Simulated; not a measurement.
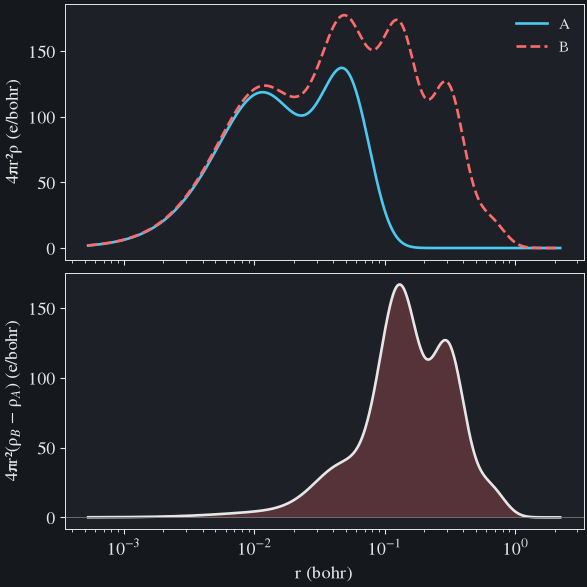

Two charge states of americium were computed: Am²⁷⁺ in [Xe] 4f14; Am⁸⁵⁺ in [Ne]. The calculation used the in-house radial solver at this level: non-relativistic Kohn-Sham, LB94 model potential, spin-polarised, spherical densities, point nucleus.

The plot shows both radial densities and the radial density of run B less that of run A; on the logarithmic r axis, areas aren't charges.

Question: Which run is A and which is B? Where does the charge move?

Answer: A is Am⁸⁵⁺ in [Ne]; B is Am²⁷⁺ in [Xe] 4f14. B holds 58 electrons more than A where the difference is positive (most at r = 0.13 bohr) and hardly less anywhere, a net change of +58.

Time and hardware: of two timed runs behind this, the shorter took 0.06 s of wall time and the longer 0.23 s, on one thread (processor not recorded).
